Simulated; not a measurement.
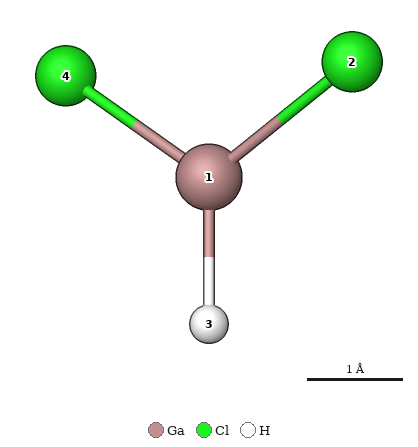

Figure 1. The starting structure (ball-and-stick view, seen at a tilt; atoms are numbered from 1 in the order of the input). Sticks mark near contacts.

**Run report: GaHCl2, molecular dynamics (part 1 of 4)**

System: GaHCl2.
Method: RKS B3LYP/def2-SVP.

It belongs to a series of runs on one base structure; here: dynamics from the start. Figures and captions count atoms from 1; the log counts them from 0 in places.

The input:
```yaml
crystal:
  periodic: [false, false, false]
  atoms:
    - { symbol: Ga, position_ang: [0.014545, 0.0, -0.008392] }
    - { symbol: Cl, position_ang: [-0.065163, 0.0, 2.141811] }
    - { symbol: H, position_ang: [1.357848, 0.0, -0.783939] }
    - { symbol: Cl, position_ang: [-1.88743, 0.0, -1.014481] }
basis:
  gaussian: { orbitals: def2-SVP }
hamiltonian:
  xc: b3lyp
md:
  timestep: 0.5
  n_steps: 500
  ensemble: nve
  temperature: 700.0
  initial_velocities: maxwell_boltzmann
  seed: 500678
  masses: [{ species: H, mass: 2.014 }]
```

Launch command:
```bash
dft run input.yaml --threads 1 --pin off --max-ram 2048MiB --backend cpu --events-out ev --progress --plain --runs-dir out
```

Output:
```
Engine: dft, aarch64-unknown-linux-gnu
Functional definition: B3LYP
  parameter a0 = 0.2
  parameter ax = 0.72
  parameter ac = 0.81
  exchange = (1 - a0 - ax)*slater_x + ax*b88_x + a0*exact_x
  correlation = (1 - ac)*vwn_rpa_c + ac*lyp_c
730 factors; integrals over basis functions are off by at most 3.1e-4 eV
mean field evaluation 1: about -77428.6921 eV, gradient 2.7e1 eV
mean field evaluation 2: about -77427.4703 eV, gradient 3.9e1 eV
mean field evaluation 4: about -77429.9986 eV, gradient 3.8e-1 eV
mean field evaluation 8: about -77429.9998 eV, gradient 1.6e-2 eV
mean field -77429.99983354 eV, -2845.5000099435 hartree, gradient 2.1e-5 eV, S^2 0.000000; 0 other end points of the search recorded, 0 dependent functions left out
the calculation of the forces begins
reference -77430.00005346 eV, -2845.5000180257 hartree; 33, 33 occupied and 40, 40 virtual orbitals, 730 factors
md step     0: t =     0.00 fs  T =   700.0 K  F+E_penalty+E_count = -77429.99983354 eV  E_kin = 0.180964 eV  conserved = -77429.81886954 eV  (25 SCF iters)
these checks for a lower state are left out or cut short: starts, cluster_reference, orbital_swaps, neighbouring_geometries, increment
730 factors; integrals over basis functions are off by at most 3.1e-4 eV
mean field evaluation 16: about -77429.9966 eV, gradient 5.3e-1 eV
mean field -77429.99844519 eV, -2845.4999589228 hartree, gradient 1.5e-5 eV, S^2 0.000000; 0 other end points of the search recorded, 0 dependent functions left out
the calculation of the forces begins
reference -77429.99866488 eV, -2845.4999669962 hartree; 33, 33 occupied and 40, 40 virtual orbitals, 730 factors
md step     1: t =     0.50 fs  T =   694.6 K  F+E_penalty+E_count = -77429.99844519 eV  E_kin = 0.179572 eV  conserved = -77429.81887339 eV  (26 SCF iters)
[... from here on the SCF iterations and repeated set-up lines of each step are left out, up to the last step ...]
md step     2: t =     1.00 fs  T =   678.6 K  F+E_penalty+E_count = -77429.99429352 eV  E_kin = 0.175429 eV  conserved = -77429.81886484 eV  (26 SCF iters)
md step     3: t =     1.50 fs  T =   652.6 K  F+E_penalty+E_count = -77429.98755631 eV  E_kin = 0.168713 eV  conserved = -77429.81884330 eV  (26 SCF iters)
md step     4: t =     2.00 fs  T =   618.2 K  F+E_penalty+E_count = -77429.97861958 eV  E_kin = 0.159811 eV  conserved = -77429.81880850 eV  (26 SCF iters)
md step     5: t =     2.50 fs  T =   577.5 K  F+E_penalty+E_count = -77429.96806895 eV  E_kin = 0.149306 eV  conserved = -77429.81876324 eV  (26 SCF iters)
md step     6: t =     3.00 fs  T =   533.6 K  F+E_penalty+E_count = -77429.95665037 eV  E_kin = 0.137939 eV  conserved = -77429.81871100 eV  (26 SCF iters)
md step     7: t =     3.50 fs  T =   489.5 K  F+E_penalty+E_count = -77429.94520883 eV  E_kin = 0.126551 eV  conserved = -77429.81865746 eV  (26 SCF iters)
md step     8: t =     4.00 fs  T =   448.7 K  F+E_penalty+E_count = -77429.93460246 eV  E_kin = 0.115994 eV  conserved = -77429.81860879 eV  (21 SCF iters)
md step     9: t =     4.50 fs  T =   414.0 K  F+E_penalty+E_count = -77429.92560642 eV  E_kin = 0.107035 eV  conserved = -77429.81857115 eV  (21 SCF iters)
md step    10: t =     5.00 fs  T =   387.9 K  F+E_penalty+E_count = -77429.91881867 eV  E_kin = 0.100269 eV  conserved = -77429.81854941 eV  (21 SCF iters)
md step    11: t =     5.50 fs  T =   371.5 K  F+E_penalty+E_count = -77429.91458448 eV  E_kin = 0.096038 eV  conserved = -77429.81854639 eV  (21 SCF iters)
md step    12: t =     6.00 fs  T =   365.1 K  F+E_penalty+E_count = -77429.91295305 eV  E_kin = 0.094391 eV  conserved = -77429.81856225 eV  (21 SCF iters)
md step    13: t =     6.50 fs  T =   367.8 K  F+E_penalty+E_count = -77429.91367494 eV  E_kin = 0.095080 eV  conserved = -77429.81859448 eV  (21 SCF iters)
md step    14: t =     7.00 fs  T =   377.5 K  F+E_penalty+E_count = -77429.91624039 eV  E_kin = 0.097602 eV  conserved = -77429.81863841 eV  (21 SCF iters)
md step    15: t =     7.50 fs  T =   391.7 K  F+E_penalty+E_count = -77429.91995129 eV  E_kin = 0.101263 eV  conserved = -77429.81868808 eV  (21 SCF iters)
md step    16: t =     8.00 fs  T =   407.2 K  F+E_penalty+E_count = -77429.92401319 eV  E_kin = 0.105276 eV  conserved = -77429.81873728 eV  (21 SCF iters)
md step    17: t =     8.50 fs  T =   421.1 K  F+E_penalty+E_count = -77429.92763164 eV  E_kin = 0.108851 eV  conserved = -77429.81878055 eV  (26 SCF iters)
md step    18: t =     9.00 fs  T =   430.5 K  F+E_penalty+E_count = -77429.93009818 eV  E_kin = 0.111284 eV  conserved = -77429.81881380 eV  (26 SCF iters)
md step    19: t =     9.50 fs  T =   433.3 K  F+E_penalty+E_count = -77429.93085528 eV  E_kin = 0.112021 eV  conserved = -77429.81883427 eV  (26 SCF iters)
md step    20: t =    10.00 fs  T =   428.2 K  F+E_penalty+E_count = -77429.92953724 eV  E_kin = 0.110695 eV  conserved = -77429.81884202 eV  (25 SCF iters)
md step    21: t =    10.50 fs  T =   414.5 K  F+E_penalty+E_count = -77429.92598148 eV  E_kin = 0.107144 eV  conserved = -77429.81883747 eV  (26 SCF iters)
md step    22: t =    11.00 fs  T =   392.2 K  F+E_penalty+E_count = -77429.92022137 eV  E_kin = 0.101399 eV  conserved = -77429.81882211 eV  (26 SCF iters)
md step    23: t =    11.50 fs  T =   362.3 K  F+E_penalty+E_count = -77429.91246179 eV  E_kin = 0.093663 eV  conserved = -77429.81879860 eV  (26 SCF iters)
md step    24: t =    12.00 fs  T =   326.0 K  F+E_penalty+E_count = -77429.90304326 eV  E_kin = 0.084274 eV  conserved = -77429.81876917 eV  (26 SCF iters)
md step    25: t =    12.50 fs  T =   285.0 K  F+E_penalty+E_count = -77429.89240401 eV  E_kin = 0.073668 eV  conserved = -77429.81873643 eV  (22 SCF iters)
md step    26: t =    13.00 fs  T =   241.1 K  F+E_penalty+E_count = -77429.88104078 eV  E_kin = 0.062338 eV  conserved = -77429.81870260 eV  (21 SCF iters)
md step    27: t =    13.50 fs  T =   196.5 K  F+E_penalty+E_count = -77429.86947485 eV  E_kin = 0.050804 eV  conserved = -77429.81867098 eV  (21 SCF iters)
md step    28: t =    14.00 fs  T =   153.1 K  F+E_penalty+E_count = -77429.85821634 eV  E_kin = 0.039576 eV  conserved = -77429.81864024 eV  (21 SCF iters)
md step    29: t =    14.50 fs  T =   112.7 K  F+E_penalty+E_count = -77429.84774788 eV  E_kin = 0.029135 eV  conserved = -77429.81861295 eV  (21 SCF iters)
md step    30: t =    15.00 fs  T =    77.0 K  F+E_penalty+E_count = -77429.83849969 eV  E_kin = 0.019909 eV  conserved = -77429.81859028 eV  (19 SCF iters)
md step    31: t =    15.50 fs  T =    47.4 K  F+E_penalty+E_count = -77429.83083559 eV  E_kin = 0.012263 eV  conserved = -77429.81857217 eV  (19 SCF iters)
md step    32: t =    16.00 fs  T =    25.1 K  F+E_penalty+E_count = -77429.82504439 eV  E_kin = 0.006485 eV  conserved = -77429.81855922 eV  (18 SCF iters)
md step    33: t =    16.50 fs  T =    10.8 K  F+E_penalty+E_count = -77429.82133194 eV  E_kin = 0.002780 eV  conserved = -77429.81855181 eV  (18 SCF iters)
md step    34: t =    17.00 fs  T =     4.9 K  F+E_penalty+E_count = -77429.81981661 eV  E_kin = 0.001267 eV  conserved = -77429.81855000 eV  (17 SCF iters)
md step    35: t =    17.50 fs  T =     7.6 K  F+E_penalty+E_count = -77429.82052732 eV  E_kin = 0.001973 eV  conserved = -77429.81855382 eV  (18 SCF iters)
md step    36: t =    18.00 fs  T =    18.7 K  F+E_penalty+E_count = -77429.82340299 eV  E_kin = 0.004840 eV  conserved = -77429.81856321 eV  (18 SCF iters)
md step    37: t =    18.50 fs  T =    37.6 K  F+E_penalty+E_count = -77429.82829383 eV  E_kin = 0.009716 eV  conserved = -77429.81857800 eV  (18 SCF iters)
md step    38: t =    19.00 fs  T =    63.3 K  F+E_penalty+E_count = -77429.83496424 eV  E_kin = 0.016367 eV  conserved = -77429.81859761 eV  (19 SCF iters)
md step    39: t =    19.50 fs  T =    94.7 K  F+E_penalty+E_count = -77429.84309957 eV  E_kin = 0.024477 eV  conserved = -77429.81862216 eV  (19 SCF iters)
md step    40: t =    20.00 fs  T =   130.2 K  F+E_penalty+E_count = -77429.85231295 eV  E_kin = 0.033662 eV  conserved = -77429.81865061 eV  (21 SCF iters)
md step    41: t =    20.50 fs  T =   168.2 K  F+E_penalty+E_count = -77429.86215717 eV  E_kin = 0.043477 eV  conserved = -77429.81868066 eV  (21 SCF iters)
md step    42: t =    21.00 fs  T =   206.7 K  F+E_penalty+E_count = -77429.87214655 eV  E_kin = 0.053433 eV  conserved = -77429.81871363 eV  (21 SCF iters)
md step    43: t =    21.50 fs  T =   243.8 K  F+E_penalty+E_count = -77429.88177123 eV  E_kin = 0.063025 eV  conserved = -77429.81874653 eV  (22 SCF iters)
md step    44: t =    22.00 fs  T =   277.6 K  F+E_penalty+E_count = -77429.89052959 eV  E_kin = 0.071752 eV  conserved = -77429.81877729 eV  (25 SCF iters)
md step    45: t =    22.50 fs  T =   306.2 K  F+E_penalty+E_count = -77429.89796011 eV  E_kin = 0.079157 eV  conserved = -77429.81880357 eV  (26 SCF iters)
md step    46: t =    23.00 fs  T =   328.2 K  F+E_penalty+E_count = -77429.90367849 eV  E_kin = 0.084856 eV  conserved = -77429.81882272 eV  (26 SCF iters)
md step    47: t =    23.50 fs  T =   342.7 K  F+E_penalty+E_count = -77429.90741735 eV  E_kin = 0.088585 eV  conserved = -77429.81883250 eV  (26 SCF iters)
md step    48: t =    24.00 fs  T =   349.0 K  F+E_penalty+E_count = -77429.90906292 eV  E_kin = 0.090232 eV  conserved = -77429.81883064 eV  (26 SCF iters)
md step    49: t =    24.50 fs  T =   347.6 K  F+E_penalty+E_count = -77429.90868631 eV  E_kin = 0.089870 eV  conserved = -77429.81881620 eV  (26 SCF iters)
md step    50: t =    25.00 fs  T =   339.5 K  F+E_penalty+E_count = -77429.90655950 eV  E_kin = 0.087771 eV  conserved = -77429.81878871 eV  (26 SCF iters)
md step    51: t =    25.50 fs  T =   326.5 K  F+E_penalty+E_count = -77429.90315430 eV  E_kin = 0.084405 eV  conserved = -77429.81874979 eV  (25 SCF iters)
md step    52: t =    26.00 fs  T =   311.0 K  F+E_penalty+E_count = -77429.89911543 eV  E_kin = 0.080413 eV  conserved = -77429.81870280 eV  (26 SCF iters)
md step    53: t =    26.50 fs  T =   296.1 K  F+E_penalty+E_count = -77429.89520727 eV  E_kin = 0.076555 eV  conserved = -77429.81865261 eV  (21 SCF iters)
md step    54: t =    27.00 fs  T =   284.8 K  F+E_penalty+E_count = -77429.89223705 eV  E_kin = 0.073632 eV  conserved = -77429.81860517 eV  (21 SCF iters)
md step    55: t =    27.50 fs  T =   280.0 K  F+E_penalty+E_count = -77429.89096168 eV  E_kin = 0.072395 eV  conserved = -77429.81856670 eV  (21 SCF iters)
md step    56: t =    28.00 fs  T =   284.1 K  F+E_penalty+E_count = -77429.89199148 eV  E_kin = 0.073449 eV  conserved = -77429.81854265 eV  (21 SCF iters)
md step    57: t =    28.50 fs  T =   298.5 K  F+E_penalty+E_count = -77429.89570625 eV  E_kin = 0.077170 eV  conserved = -77429.81853673 eV  (18 SCF iters)
md step    58: t =    29.00 fs  T =   323.6 K  F+E_penalty+E_count = -77429.90219887 eV  E_kin = 0.083649 eV  conserved = -77429.81855008 eV  (21 SCF iters)
md step    59: t =    29.50 fs  T =   358.5 K  F+E_penalty+E_count = -77429.91125723 eV  E_kin = 0.092676 eV  conserved = -77429.81858101 eV  (21 SCF iters)
md step    60: t =    30.00 fs  T =   401.4 K  F+E_penalty+E_count = -77429.92238862 eV  E_kin = 0.103763 eV  conserved = -77429.81862575 eV  (21 SCF iters)
md step    61: t =    30.50 fs  T =   449.5 K  F+E_penalty+E_count = -77429.93488057 eV  E_kin = 0.116202 eV  conserved = -77429.81867853 eV  (21 SCF iters)
md step    62: t =    31.00 fs  T =   499.6 K  F+E_penalty+E_count = -77429.94788866 eV  E_kin = 0.129156 eV  conserved = -77429.81873310 eV  (26 SCF iters)
md step    63: t =    31.50 fs  T =   548.3 K  F+E_penalty+E_count = -77429.96053400 eV  E_kin = 0.141750 eV  conserved = -77429.81878352 eV  (26 SCF iters)
md step    64: t =    32.00 fs  T =   592.5 K  F+E_penalty+E_count = -77429.97199592 eV  E_kin = 0.153171 eV  conserved = -77429.81882504 eV  (26 SCF iters)
md step    65: t =    32.50 fs  T =   629.5 K  F+E_penalty+E_count = -77429.98158680 eV  E_kin = 0.162733 eV  conserved = -77429.81885418 eV  (26 SCF iters)
md step    66: t =    33.00 fs  T =   657.3 K  F+E_penalty+E_count = -77429.98880364 eV  E_kin = 0.169934 eV  conserved = -77429.81887011 eV  (25 SCF iters)
md step    67: t =    33.50 fs  T =   674.9 K  F+E_penalty+E_count = -77429.99335047 eV  E_kin = 0.174477 eV  conserved = -77429.81887312 eV  (26 SCF iters)
md step    68: t =    34.00 fs  T =   681.9 K  F+E_penalty+E_count = -77429.99513803 eV  E_kin = 0.176274 eV  conserved = -77429.81886433 eV  (26 SCF iters)
md step    69: t =    34.50 fs  T =   678.6 K  F+E_penalty+E_count = -77429.99426539 eV  E_kin = 0.175419 eV  conserved = -77429.81884607 eV  (26 SCF iters)
md step    70: t =    35.00 fs  T =   666.0 K  F+E_penalty+E_count = -77429.99098728 eV  E_kin = 0.172167 eV  conserved = -77429.81882057 eV  (26 SCF iters)
md step    71: t =    35.50 fs  T =   645.5 K  F+E_penalty+E_count = -77429.98567662 eV  E_kin = 0.166886 eV  conserved = -77429.81879038 eV  (26 SCF iters)
md step    72: t =    36.00 fs  T =   619.0 K  F+E_penalty+E_count = -77429.97878498 eV  E_kin = 0.160027 eV  conserved = -77429.81875810 eV  (26 SCF iters)
md step    73: t =    36.50 fs  T =   588.3 K  F+E_penalty+E_count = -77429.97080620 eV  E_kin = 0.152079 eV  conserved = -77429.81872716 eV  (26 SCF iters)
md step    74: t =    37.00 fs  T =   555.2 K  F+E_penalty+E_count = -77429.96223861 eV  E_kin = 0.143542 eV  conserved = -77429.81869630 eV  (22 SCF iters)
md step    75: t =    37.50 fs  T =   521.8 K  F+E_penalty+E_count = -77429.95356639 eV  E_kin = 0.134898 eV  conserved = -77429.81866807 eV  (21 SCF iters)
md step    76: t =    38.00 fs  T =   489.7 K  F+E_penalty+E_count = -77429.94523284 eV  E_kin = 0.126589 eV  conserved = -77429.81864395 eV  (21 SCF iters)
md step    77: t =    38.50 fs  T =   460.3 K  F+E_penalty+E_count = -77429.93762378 eV  E_kin = 0.119000 eV  conserved = -77429.81862385 eV  (21 SCF iters)
md step    78: t =    39.00 fs  T =   435.0 K  F+E_penalty+E_count = -77429.93105824 eV  E_kin = 0.112450 eV  conserved = -77429.81860859 eV  (21 SCF iters)
md step    79: t =    39.50 fs  T =   414.6 K  F+E_penalty+E_count = -77429.92577863 eV  E_kin = 0.107180 eV  conserved = -77429.81859847 eV  (22 SCF iters)
md step    80: t =    40.00 fs  T =   399.8 K  F+E_penalty+E_count = -77429.92194588 eV  E_kin = 0.103352 eV  conserved = -77429.81859364 eV  (22 SCF iters)
md step    81: t =    40.50 fs  T =   390.8 K  F+E_penalty+E_count = -77429.91963635 eV  E_kin = 0.101042 eV  conserved = -77429.81859417 eV  (21 SCF iters)
md step    82: t =    41.00 fs  T =   387.7 K  F+E_penalty+E_count = -77429.91884070 eV  E_kin = 0.100241 eV  conserved = -77429.81860003 eV  (21 SCF iters)
md step    83: t =    41.50 fs  T =   390.1 K  F+E_penalty+E_count = -77429.91946438 eV  E_kin = 0.100853 eV  conserved = -77429.81861111 eV  (21 SCF iters)
md step    84: t =    42.00 fs  T =   397.3 K  F+E_penalty+E_count = -77429.92132987 eV  E_kin = 0.102703 eV  conserved = -77429.81862716 eV  (21 SCF iters)
md step    85: t =    42.50 fs  T =   408.2 K  F+E_penalty+E_count = -77429.92418069 eV  E_kin = 0.105533 eV  conserved = -77429.81864743 eV  (21 SCF iters)
md step    86: t =    43.00 fs  T =   421.7 K  F+E_penalty+E_count = -77429.92768987 eV  E_kin = 0.109018 eV  conserved = -77429.81867211 eV  (21 SCF iters)
md step    87: t =    43.50 fs  T =   436.2 K  F+E_penalty+E_count = -77429.93146791 eV  E_kin = 0.112768 eV  conserved = -77429.81869998 eV  (21 SCF iters)
md step    88: t =    44.00 fs  T =   450.1 K  F+E_penalty+E_count = -77429.93507703 eV  E_kin = 0.116349 eV  conserved = -77429.81872851 eV  (23 SCF iters)
md step    89: t =    44.50 fs  T =   461.5 K  F+E_penalty+E_count = -77429.93805588 eV  E_kin = 0.119297 eV  conserved = -77429.81875900 eV  (22 SCF iters)
md step    90: t =    45.00 fs  T =   468.6 K  F+E_penalty+E_count = -77429.93993587 eV  E_kin = 0.121148 eV  conserved = -77429.81878824 eV  (26 SCF iters)
md step    91: t =    45.50 fs  T =   469.8 K  F+E_penalty+E_count = -77429.94027656 eV  E_kin = 0.121463 eV  conserved = -77429.81881390 eV  (26 SCF iters)
md step    92: t =    46.00 fs  T =   463.7 K  F+E_penalty+E_count = -77429.93869978 eV  E_kin = 0.119866 eV  conserved = -77429.81883343 eV  (26 SCF iters)
md step    93: t =    46.50 fs  T =   449.0 K  F+E_penalty+E_count = -77429.93492884 eV  E_kin = 0.116084 eV  conserved = -77429.81884494 eV  (26 SCF iters)
md step    94: t =    47.00 fs  T =   425.4 K  F+E_penalty+E_count = -77429.92882503 eV  E_kin = 0.109980 eV  conserved = -77429.81884525 eV  (26 SCF iters)
md step    95: t =    47.50 fs  T =   393.0 K  F+E_penalty+E_count = -77429.92042480 eV  E_kin = 0.101592 eV  conserved = -77429.81883303 eV  (26 SCF iters)
md step    96: t =    48.00 fs  T =   352.6 K  F+E_penalty+E_count = -77429.90996300 eV  E_kin = 0.091155 eV  conserved = -77429.81880800 eV  (26 SCF iters)
md step    97: t =    48.50 fs  T =   306.0 K  F+E_penalty+E_count = -77429.89787958 eV  E_kin = 0.079110 eV  conserved = -77429.81877006 eV  (26 SCF iters)
md step    98: t =    49.00 fs  T =   255.6 K  F+E_penalty+E_count = -77429.88480796 eV  E_kin = 0.066086 eV  conserved = -77429.81872220 eV  (26 SCF iters)
md step    99: t =    49.50 fs  T =   204.5 K  F+E_penalty+E_count = -77429.87153284 eV  E_kin = 0.052864 eV  conserved = -77429.81866837 eV  (21 SCF iters)
md step   100: t =    50.00 fs  T =   155.9 K  F+E_penalty+E_count = -77429.85892501 eV  E_kin = 0.040311 eV  conserved = -77429.81861415 eV  (21 SCF iters)
md step   101: t =    50.50 fs  T =   113.3 K  F+E_penalty+E_count = -77429.84785406 eV  E_kin = 0.029288 eV  conserved = -77429.81856580 eV  (22 SCF iters)
md step   102: t =    51.00 fs  T =    79.5 K  F+E_penalty+E_count = -77429.83909096 eV  E_kin = 0.020562 eV  conserved = -77429.81852934 eV  (19 SCF iters)
md step   103: t =    51.50 fs  T =    56.9 K  F+E_penalty+E_count = -77429.83321487 eV  E_kin = 0.014705 eV  conserved = -77429.81850957 eV  (18 SCF iters)
md step   104: t =    52.00 fs  T =    46.5 K  F+E_penalty+E_count = -77429.83053962 eV  E_kin = 0.012031 eV  conserved = -77429.81850903 eV  (18 SCF iters)
md step   105: t =    52.50 fs  T =    48.5 K  F+E_penalty+E_count = -77429.83107406 eV  E_kin = 0.012546 eV  conserved = -77429.81852773 eV  (18 SCF iters)
md step   106: t =    53.00 fs  T =    61.7 K  F+E_penalty+E_count = -77429.83452299 eV  E_kin = 0.015960 eV  conserved = -77429.81856279 eV  (18 SCF iters)
md step   107: t =    53.50 fs  T =    84.0 K  F+E_penalty+E_count = -77429.84032970 eV  E_kin = 0.021720 eV  conserved = -77429.81860944 eV  (18 SCF iters)
md step   108: t =    54.00 fs  T =   112.5 K  F+E_penalty+E_count = -77429.84775045 eV  E_kin = 0.029089 eV  conserved = -77429.81866160 eV  (21 SCF iters)
md step   109: t =    54.50 fs  T =   144.0 K  F+E_penalty+E_count = -77429.85594816 eV  E_kin = 0.037235 eV  conserved = -77429.81871302 eV  (23 SCF iters)
md step   110: t =    55.00 fs  T =   175.3 K  F+E_penalty+E_count = -77429.86408901 eV  E_kin = 0.045331 eV  conserved = -77429.81875835 eV  (21 SCF iters)
md step   111: t =    55.50 fs  T =   203.6 K  F+E_penalty+E_count = -77429.87142768 eV  E_kin = 0.052634 eV  conserved = -77429.81879349 eV  (26 SCF iters)
md step   112: t =    56.00 fs  T =   226.5 K  F+E_penalty+E_count = -77429.87737146 eV  E_kin = 0.058555 eV  conserved = -77429.81881598 eV  (26 SCF iters)
md step   113: t =    56.50 fs  T =   242.5 K  F+E_penalty+E_count = -77429.88151913 eV  E_kin = 0.062693 eV  conserved = -77429.81882585 eV  (26 SCF iters)
md step   114: t =    57.00 fs  T =   250.8 K  F+E_penalty+E_count = -77429.88367151 eV  E_kin = 0.064848 eV  conserved = -77429.81882349 eV  (26 SCF iters)
md step   115: t =    57.50 fs  T =   251.5 K  F+E_penalty+E_count = -77429.88382368 eV  E_kin = 0.065013 eV  conserved = -77429.81881074 eV  (26 SCF iters)
md step   116: t =    58.00 fs  T =   245.0 K  F+E_penalty+E_count = -77429.88213919 eV  E_kin = 0.063349 eV  conserved = -77429.81878973 eV  (26 SCF iters)
md step   117: t =    58.50 fs  T =   232.7 K  F+E_penalty+E_count = -77429.87891591 eV  E_kin = 0.060153 eV  conserved = -77429.81876306 eV  (26 SCF iters)
md step   118: t =    59.00 fs  T =   215.9 K  F+E_penalty+E_count = -77429.87454680 eV  E_kin = 0.055814 eV  conserved = -77429.81873285 eV  (21 SCF iters)
md step   119: t =    59.50 fs  T =   196.4 K  F+E_penalty+E_count = -77429.86948326 eV  E_kin = 0.050781 eV  conserved = -77429.81870190 eV  (21 SCF iters)
md step   120: t =    60.00 fs  T =   176.1 K  F+E_penalty+E_count = -77429.86419984 eV  E_kin = 0.045527 eV  conserved = -77429.81867313 eV  (21 SCF iters)
md step   121: t =    60.50 fs  T =   156.7 K  F+E_penalty+E_count = -77429.85916072 eV  E_kin = 0.040516 eV  conserved = -77429.81864520 eV  (21 SCF iters)
md step   122: t =    61.00 fs  T =   140.0 K  F+E_penalty+E_count = -77429.85480363 eV  E_kin = 0.036183 eV  conserved = -77429.81862062 eV  (22 SCF iters)
```

Timing: the B3LYP/def2-SVP dynamics run behind this (4 atoms in its input) took 20 min on one thread of Arm Neoverse V1, with a peak memory of 0.15 GiB. The host was shared with other jobs. The program was a development build.
